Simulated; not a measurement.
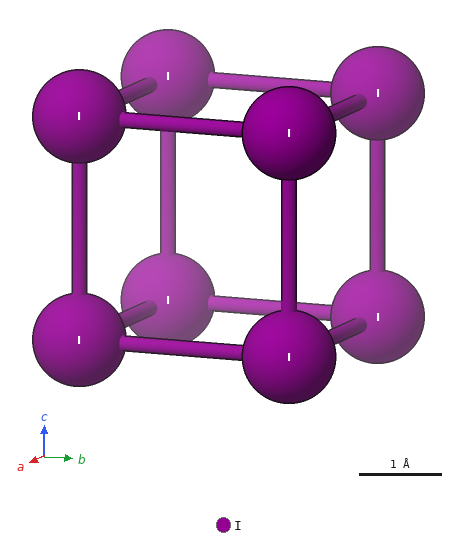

The input geometry (ball-and-stick view of the cell of the calculation, seen slightly off an axis). An atom can appear more than once, as a periodic image. Near neighbours in the periodic cell (some may lie outside the picture): I has 6 I at 2.79 Å.

# I: single-point calculation

I (Pm-3m, 1 atom in the cell), set up with DFT, LDA, all-electron LAPW.

The input:
```yaml
crystal:
  lattice:
    - [2.7883292647, 0.0, 0.0]
    - [0.0, 2.7883292647, 0.0]
    - [0.0, 0.0, 2.7883292647]
  atoms:
    - { symbol: I, position: [0.0, 0.0, 0.0] }
kpoints:
  mp_grid: { grid: [13, 13, 13] }
scf:
  occupations: { method: fermi_dirac, width: 0.05 }
  NELM: 0.3
  max_iter: 75
hamiltonian:
  xc: lda
  pseudopotentials: { kind: all_electron, lapw: { basis_error: 0.001 } }
output:
  forces: true
  stress: true
  eigenvalues: true
  populations: true
```

Launched with:
```bash
dft run input.yaml --threads 1 --pin off --max-ram 2048MiB --backend cpu --events-out ev --progress --plain --runs-dir out
```

Output:
```
Error: YAML parse error: error: line 12 column 3: unknown field `NELM`, expected one of max_iter, algorithm, n_extra_bands, self_checks, convergence, lower_state_search, omitted_lower_state_checks, lower_solution_reach, mixing, occupations, eigensolver, initial_density, exx
  --> <input>:12:3
   |
10 | scf:
11 |   occupations: { method: fermi_dirac, width: 0.05 }
12 |   NELM: 0.3
   |   ^ unknown field `NELM`, expected one of max_iter, algorithm, n_extra_bands, self_checks, convergence, lower_state_search, omitted_lower_state_checks, lower_solution_reach, mixing, occupations, eigensolver, initial_density, exx
13 |   max_iter: 75
14 | hamiltonian:
   |
```

What the run reported:

```tsv
quantity	value
outcome	refused by the program
space group (tolerance 0.01 Å)	Pm-3m (221)
hardware	1 thread of Arm Neoverse V2, 112 GiB of memory available, shared host
```

Diagnosis:

This input holds a deliberate fault: a keyword of another program (`scf.NELM`). The program refused the input: “YAML parse error: error: line 12 column 3: unknown field `NELM`, expected one of max_iter, algorithm, n_extra_bands, self_checks, convergence, lower_state_search, omitted_lower_state_checks, lower_solution_reach, mixing, occupations, eigensolver, initial_density, exx --> <input>:12:3 | 10 | scf: 11 | occupations: { …”

The run behind this lasted 0.03 s of wall time on one thread of Arm Neoverse V2. The machine was shared, and the program was a development build.
